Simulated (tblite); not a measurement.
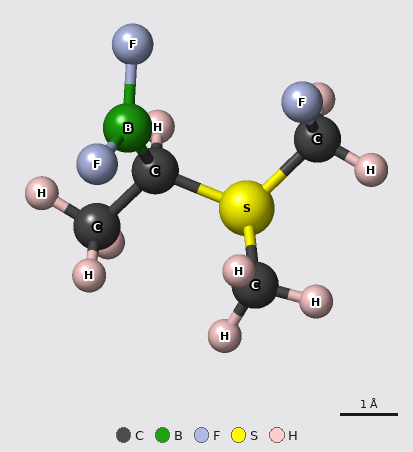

C$_{4}$H$_{9}$BF$_{3}$S (charge +1), before the relaxation. The picture is a ball-and-stick view, seen at a tilt.

Theory: GFN2-xTB geometry optimisation, gas phase in tblite.

```xyz
18

C    -1.4901   -1.5204   -0.4489
C    -0.9188   -0.1265   -0.4888
B    -1.5895    0.8016    0.6009
F    -2.1092    2.1122    0.1525
F    -1.7477    0.4555    1.9996
S     0.8341   -0.0706   -0.4825
C     1.5919   -0.8135    0.9266
C     1.5001    1.5489   -0.7895
F     1.0629    2.4236    0.1773
H    -2.6232   -1.3812   -0.4846
H    -1.2234   -2.0904    0.4550
H    -1.2659   -2.0540   -1.3913
H    -1.2439    0.2919   -1.4658
H     1.4420   -1.9143    0.9490
H     1.3032   -0.3371    1.9022
H     2.6966   -0.6545    0.8611
H     1.1745    1.8684   -1.7997
H     2.5977    1.4668   -0.6847
```

Q: Where does the relaxation end?

A: The largest move after the best rigid fit is that of F5, 0.64 Å. By element the largest moves are F 0.64 Å, H 0.39 Å, S 0.37 Å, B 0.23 Å, C 0.12 Å. Some distances before and after: B3–F4 1.479 → 1.297 Å, B3–F5 1.450 → 1.305 Å, C2–S6 1.754 → 1.848 Å, S6–C8 1.778 → 1.849 Å. Bond angles that change, for instance: C2–S6–C8 113.8° → 99.5°, C7–S6–C8 111.1° → 99.4°, C2–S6–C7 114.8° → 103.9°. The energy falls by 177.8 kJ/mol in 76 geometry steps. The run took 1.1 s on 1 thread of Intel(R) Xeon(R) Processor @ 2.70GHz (shared host).

Final geometry:

```xyz
18

C    -1.4834   -1.5022   -0.4367
C    -0.8835   -0.1044   -0.6044
B    -1.3772    0.8850    0.5688
F    -2.0824    1.9389    0.2963
F    -1.1521    0.6045    1.8233
S     0.9494   -0.2710   -0.7736
C     1.4918   -0.7853    0.8707
C     1.4242    1.5141   -0.7033
F     0.8471    2.0644    0.3831
H    -2.5640   -1.4327   -0.5411
H    -1.2750   -1.9134    0.5475
H    -1.1178   -2.1843   -1.2008
H    -1.1792    0.2893   -1.5810
H     1.1340   -1.7968    1.0415
H     1.1137   -0.1153    1.6375
H     2.5790   -0.7941    0.8713
H     1.0553    2.0181   -1.6014
H     2.5114    1.5917   -0.6094
```

After the run, drawn alike:

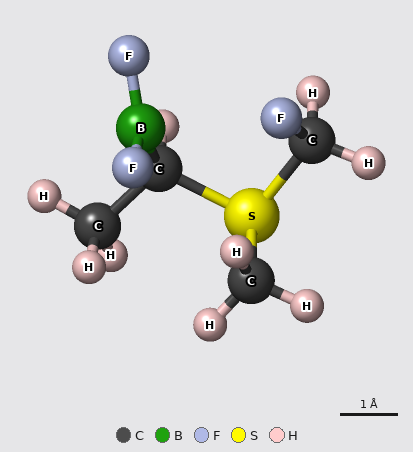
